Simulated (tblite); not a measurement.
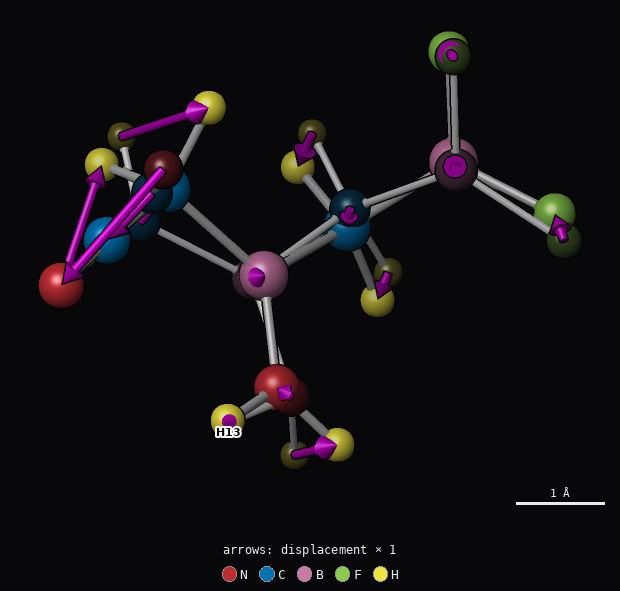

This is a relaxation of C₃H₆B₂F₂N₂. The starting structure is drawn faded, the final one solid; purple arrows show the displacements, at their true length. The two geometries are superimposed by the best rigid fit.

The picture is a ball-and-stick view, seen at a tilt.

The calculation used tblite, GFN2-xTB geometry optimisation, gas phase. 

Question: Describe the change and its energy.

Answer: The atom that moves furthest after the best rigid fit is an N atom (1.78 Å). Largest moves by element: N 1.78 Å, H 1.53 Å, C 0.75 Å, F 0.70 Å, B 0.46 Å. Some distances before and after: B–N 1.529 → 1.375 Å, B–F 1.467 → 1.322 Å, C–H 1.141 → 1.093 Å, B–C 1.560 → 1.606 Å. Bond angles that change, for instance: B–N–H 106.0° → 124.0°, B–N–H 108.9° → 123.1°, F–B–F 121.2° → 113.4°. Among other motions, groups turn about B–C by about 70°. Over 163 geometry steps the energy falls by 1.896 eV. Cost: 1.6 s on 1 thread of Arm Neoverse N1, on a shared host.
